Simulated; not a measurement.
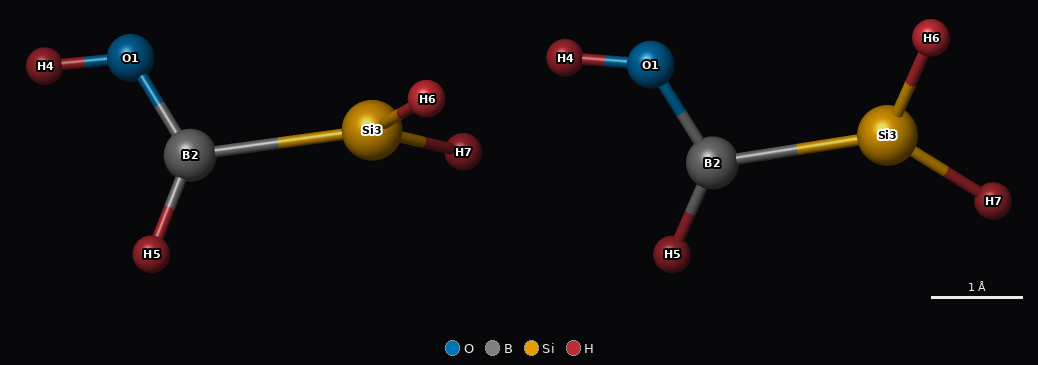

Two geometries of BSiH₄O (charge +1), drawn at one scale. One is the start of a relaxation, the other its converged end. The picture is a ball-and-stick view, seen at a tilt.

These are results of an electronic-structure code, RKS PBE0-D4/def2-TZVP, not measurements. (force threshold 0.005 eV/Å; at most 200 steps)

Q: Which one is relaxed?

A: The left one is the relaxed one. The largest move after the best rigid fit is that of H6, 0.84 Å. Largest moves by element: H 0.84 Å, O 0.44 Å, B 0.19 Å, Si 0.07 Å. Among the contacts that change: B2–Si3 2.010 → 2.056 Å, B2–H5 1.178 → 1.195 Å, O1–B2 1.308 → 1.320 Å, Si3–H6 1.468 → 1.480 Å. Bond angles that change, for instance: Si3–B2–H5 124.6° → 117.1°, B2–O1–H4 123.9° → 117.2°, B2–Si3–H7 128.7° → 123.5°. Among other motions, groups turn about B2–Si3 by about 70°. The energy falls by 2.78 kcal/mol in 12 accepted moves (16 points after the start). Largest force component: 0.83 eV/Å at the start, 0.0037 eV/Å at the end. The line search rejected the trial steps at points 5, 8, 12, 14 of the run, counted from 0.

Time and hardware: the PBE0-D4/def2-TZVP relaxation behind this (7 atoms in its input) needed 27 s on 2 threads of Arm Neoverse V2. The command was `dft run in.yaml --threads 2 --pin off --events-out ev --progress --plain --max-ram 4352MiB`. The host was shared with other jobs. The program was a development build.
